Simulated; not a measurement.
AlH$_{6}$NO$_{3}$···HF

Input file:

```
crystal:
  periodic: [false, false, false]
  atoms:
    - { symbol: Al, position_ang: [-1.349221, -0.457476, -0.271052] }
    - { symbol: O, position_ang: [-0.780267, -1.15647, 1.313324] }
    - { symbol: O, position_ang: [-1.272074, -1.504573, -1.63901] }
    - { symbol: O, position_ang: [-2.256089, 1.009012, -0.291569] }
    - { symbol: H, position_ang: [2.008614, 0.769844, 0.188218] }
    - { symbol: "N", position_ang: [1.474406, 0.999959, -0.652006] }
    - { symbol: H, position_ang: [1.225528, -0.426615, 2.048796] }
    - { symbol: F, position_ang: [2.088379, -0.140758, 2.164843] }
    - { symbol: H, position_ang: [-0.599933, -2.106955, 1.258484] }
    - { symbol: H, position_ang: [-1.62591, -1.211014, -2.487293] }
    - { symbol: H, position_ang: [-2.379171, 1.512789, 0.521858] }
    - { symbol: H, position_ang: [2.032688, 0.692405, -1.450408] }
    - { symbol: H, position_ang: [1.43315, 2.019751, -0.704286] }
basis:
  gaussian: { orbitals: cc-pVDZ }
hamiltonian:
  xc: b3lyp
relax:
  f_tol: 0.03
  max_steps: 50
output:
  orbitals: {}
```

Launched as:

```sh
dft run input.yaml --threads 4 --pin off --max-ram 5120MiB --backend cpu --events-out ev --progress --plain --runs-dir out
```

The fields are those of the run's last geometry, not of the input's.

Theory: RKS B3LYP/cc-pVDZ.

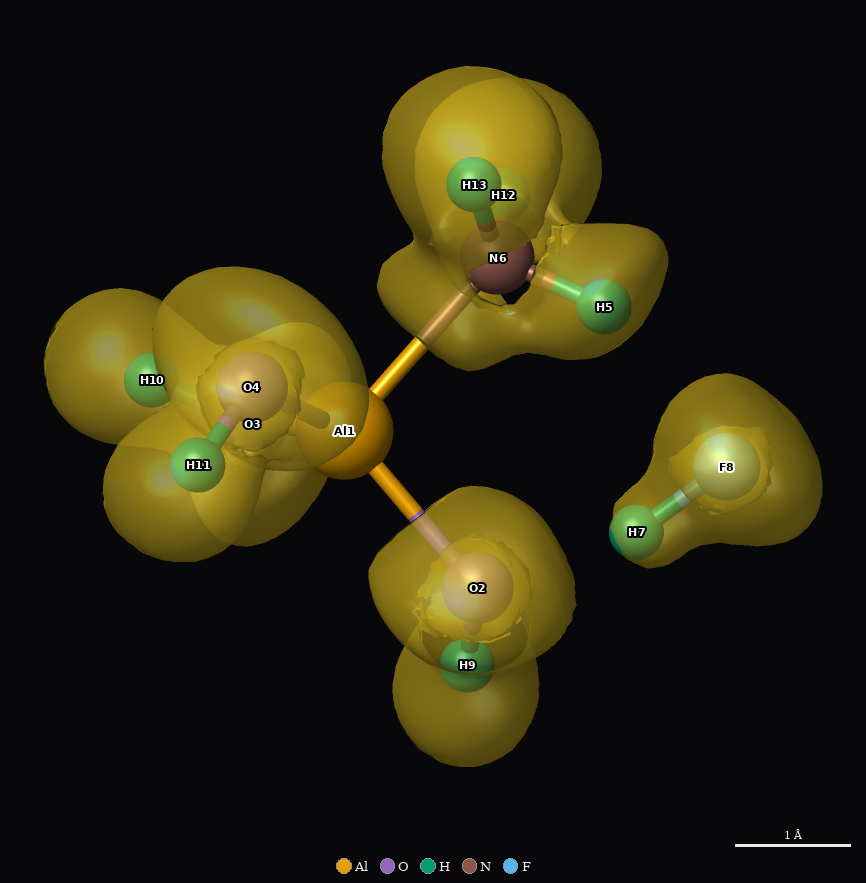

Figure 1. Isosurface of the electron localisation function at 0.75 (yellow), seen across its widest extent. Core shells and regions of very low density are left out.

**Identify the bonds, lone pairs and shells in this picture.**

The surface consists of one joined region spread over several atoms (F, H), in which their bonds and any lone pairs are merged, one joined region spread over several atoms (H, N), in which their bonds and any lone pairs are merged and three joined regions spread over several atoms (H, O), in which their bonds and any lone pairs are merged. Along the contacts the grid gives the following. O2···H7 (1.49 Å): the ELF dips to about 0.30 between them; a closed-shell contact with the geometry of a hydrogen bond. Al–O (1.75 Å): the ELF peaks at about 0.85 in the valence shell of O, 0.6 Å from its nucleus, and is about 0.45 at the midpoint.

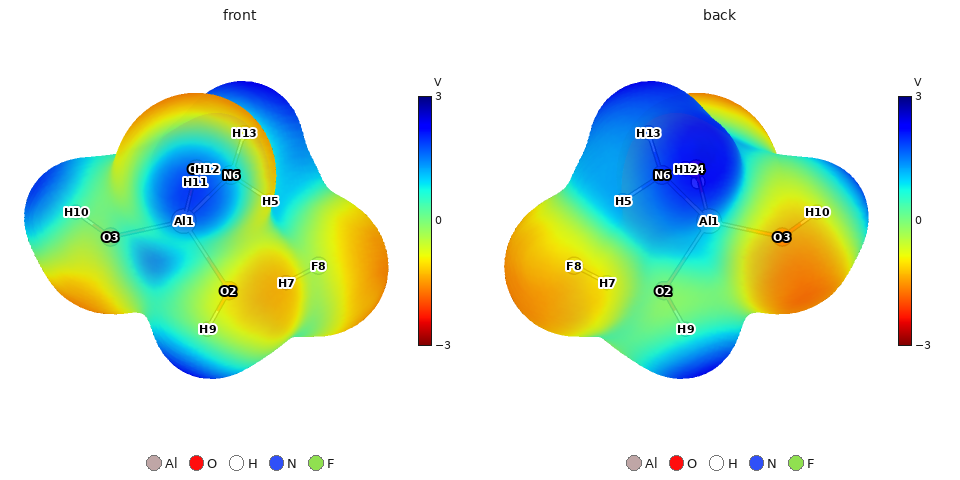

Figure 2. The electrostatic potential painted on the density surface at 0.002 e/bohr³, seen from the front and from behind; the colour scale runs from red (negative) to blue (positive).

**Describe the electrostatic potential map.**

The most negative region (about −1.7 V) lies over O3, the most positive (about +2.3 V) over H12. O3 is a likely acceptor of a hydrogen bond.

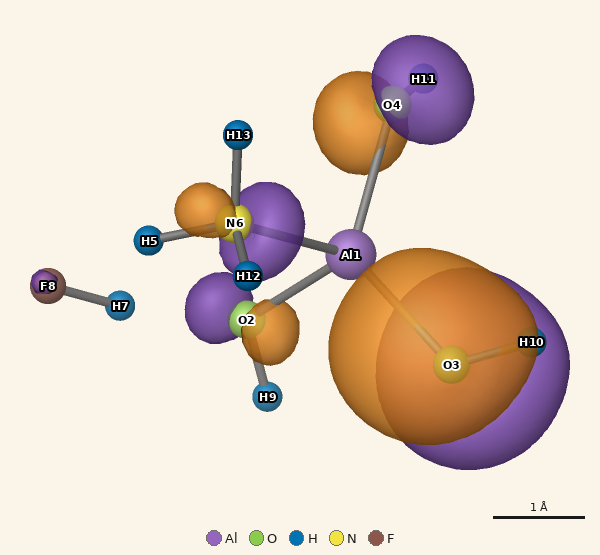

Figure 3. The HOMO−1 at ±0.1 Å⁻³ᐟ² (orange and purple are the two phases), seen at an oblique angle.

**Where does this orbital lie, and at what energy?**

By Hirshfeld shares it lies mainly on O3 (about 75 %) and O4 (about 5 %); largely a lone pair of O3. Its energy is −7.75 eV.

Cost: the B3LYP/cc-pVDZ relaxation behind this (13 atoms in its input) needed 68 s of wall time on 4 threads of Arm Neoverse N1, with a peak memory of 0.3 GiB. The host was shared, and the program was a development build.
